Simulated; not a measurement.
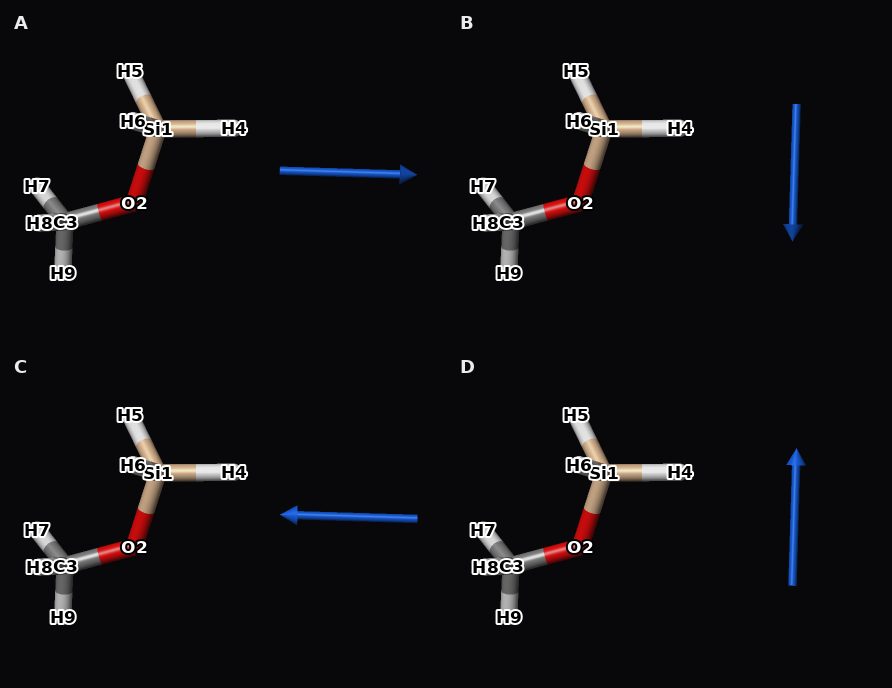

The same molecule four times, each with an arrow. The computed structure is the end point of a PBE0-D4/def2-TZVP optimisation. Properties computed with RKS PBE0-D4/def2-TZVP.

Question: Which arrow points along the dipole moment, from the negative to the positive end?

Answer: C. The dipole moment is 1.10 D; it points from the side of H4 to the side of H7, H8 (the outermost atoms at the two ends).

Run time: the PBE0-D4/def2-TZVP vibrational analysis behind this (9 atoms in its input) took 58 s on 4 threads of AMD EPYC 7R43. The host was shared, and the program was a development build.
